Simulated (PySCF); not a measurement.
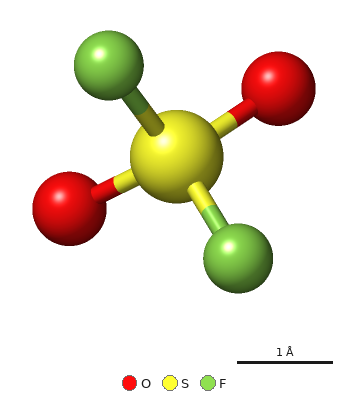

Starting structure of SO₂F₂. Style: ball-and-stick. Shown at a tilt.

The start comes from MMFF94s. Its atoms were then displaced at random by about 0.03 Å.

Computed with PBE0-D3(BJ)/def2-SVP geometry optimisation, gas phase in PySCF 2.14.0, density-fitted response routines.

```xyz
5

O    -0.1676   -1.1593   -1.0004
S    -0.0560   -0.1094    0.0210
O    -0.4087   -0.3433    1.3940
F    -0.7755    1.1911   -0.4168
F     1.4827    0.3105   -0.0600
```

**Where does the relaxation end?**

The atom that moves furthest after the best rigid fit is F5 (0.084 Å). Largest moves by element: F 0.084 Å, S 0.062 Å, O 0.050 Å. Some distances before and after: O1–S2 1.469 → 1.424 Å, S2–F4 1.549 → 1.576 Å, S2–F5 1.597 → 1.575 Å, S2–O3 1.437 → 1.424 Å. Bond angles that change, for instance: F4–S2–F5 102.3° → 94.8°, O1–S2–F5 103.1° → 107.9°, O1–S2–O3 122.0° → 125.8°. After 7 geometry steps the energy has fallen by 5.35 kcal/mol. Cost: 13 s on 1 thread of Arm Neoverse V1, with other jobs on the host.

The structure at the end:

```xyz
5

O    -0.2118   -1.1350   -1.0031
S    -0.0492   -0.1700    0.0312
O    -0.3845   -0.3539    1.4031
F    -0.7081    1.1767   -0.4529
F     1.4285    0.3717   -0.0405
```

The end point in the same view:

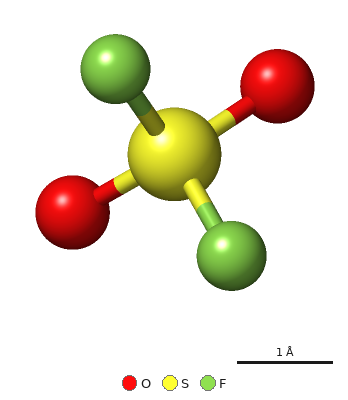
